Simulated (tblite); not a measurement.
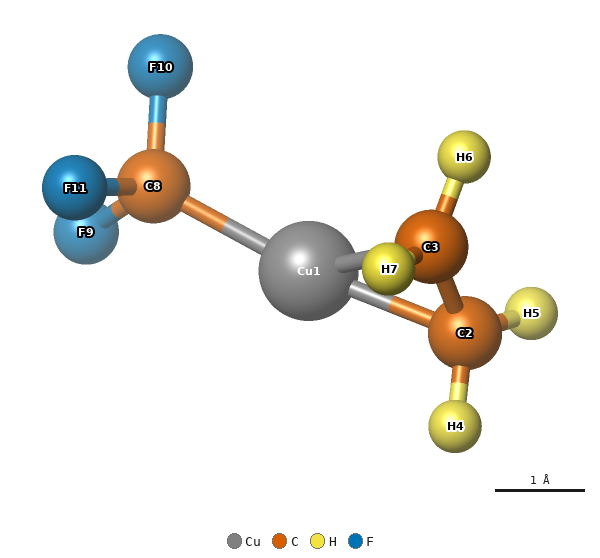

Figure 1. The structure (ball-and-stick view, seen at a tilt; atoms are numbered from 1 in the order of the input). Sticks mark near contacts. Bond lengths as drawn: C–C 1.37 Å, C–Cu 1.99 to 2.05 Å, C–F 1.38 Å and C–H 1.08 to 1.09 Å.

# Run report: C$_{3}$H$_{4}$CuF$_{3}$, relaxed scan

- system: C$_{3}$H$_{4}$CuF$_{3}$ (Cu(C2H4)(CF3)), SMILES F[C](F)(F)[Cu]1<-[CH2]=[CH2]->1
- method: GFN2-xTB relaxed scan under a harmonic restraint, gas phase (tblite 0.8.0)

Input file:
```
{"job": {"xc": "GFN2-xTB", "basis": "xTB", "coordinate": [["t", [7, 0, [1, 2], 1], 1.0]], "kind": "drive"}, "charge": 0, "multiplicity": 1}
Cu    -0.446162    -0.311513    -0.195665
C     -0.565407    -0.391946     1.787959
C      0.532888     0.370162     1.476915
H     -1.487810     0.089298     2.102037
H     -0.437564    -1.423625     2.104698
H      1.525797    -0.051521     1.466966
H      0.484160     1.447759     1.464606
C      0.010150     0.005452    -2.125623
F     -0.931943    -0.490776    -3.008964
F      1.184802    -0.563999    -2.578452
F      0.136504     1.323389    -2.520440
```

The first line tells a small driver script what to run in tblite; the rest is the geometry in Å.

Command:
```bash
OMP_NUM_THREADS=1 python <driver script> task.json out
```

The program's output:
```
point  coordinate     E/eV
  0    194.700     -721.36585
  1    209.600     -721.33740
  2    224.800     -721.32123
  3    239.900     -721.32030
  4    255.000     -721.31872
  5    269.900     -721.31934
  6    284.900     -721.32015
  7    299.900     -721.31656
  8    315.000     -721.32036
  9    330.100     -721.33946
 10    345.100     -721.36522
 11    359.900     -721.37566
```

Key numbers:

- outcome: converged
- hardware: 1 CPU thread, shared host
- wall time: 4.9 s
- peak memory: 0.18 GiB

Hardware: one thread of Arm Neoverse N1. The machine was shared with other jobs.
